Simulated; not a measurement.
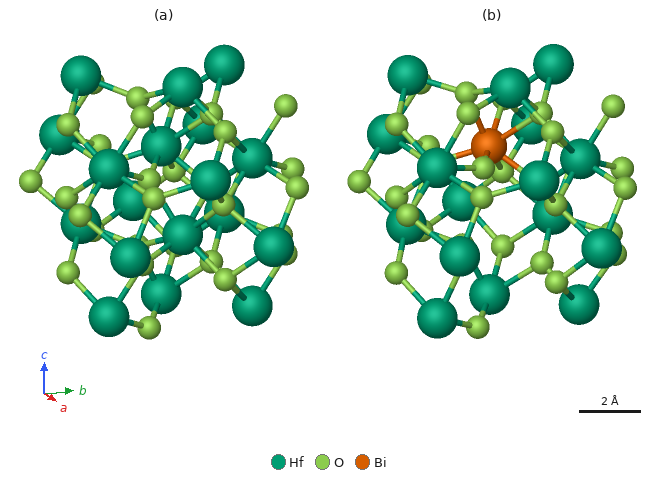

Left: perfect HfO$_{2}$. Right: the same region with a pair of point defects, after relaxing the atoms in a supercell of 96 sites. The picture is a ball-and-stick view of the atoms within 5.0 Å of one point, seen slightly off an axis.

The calculation used DFT, PBEsol, PAW, plane waves. Settings: plane-wave cutoff 420 eV; k-point mesh 1 × 1 × 1; mesh shifted by (0.25, 0.25, 0.25); collinear spin. Fermi-Dirac smearing of 0.01 eV. A uniform background neutralises the charged cell. The axes drawn are those of the host's conventional cell.

### Which defect is it?

A hafnium atom is replaced by bismuth and a hafnium atom is taken out (a vacancy), the two sites 3.4 Å apart.

The charge state of the cell is +1.

### What does the relaxation do around it?

In the host the Hf atom has 7 O at 2.03 to 2.22 Å; the Bi atom ends with 7 O at 2.06 to 2.29 Å. Around the empty Hf site the host had 7 O at 2.03 to 2.22 Å; after relaxation the nearest atoms are 7 O at 2.23 to 2.44 Å. Of the host's atoms, an oxygen atom moves furthest from its site, by 0.49 Å. The cell's net moment is 4.00 μB.

Limits of the set-up: the cell is charged, on a uniform background, and energies carry no finite-size correction.

The PBEsol relaxation behind this (95 atoms in its input) took 16 s (wall time) on one NVIDIA GB200 GPU, with 8 threads of Arm Neoverse V2. Launch command: `dft run in.yaml --threads 8 --pin off --max-ram 118750MiB --runs-dir r --events-out ev --progress --plain --backend cuda --devices 0, --max-vram 170GiB`. The machine was shared, so the time is rough. The program was a development build.
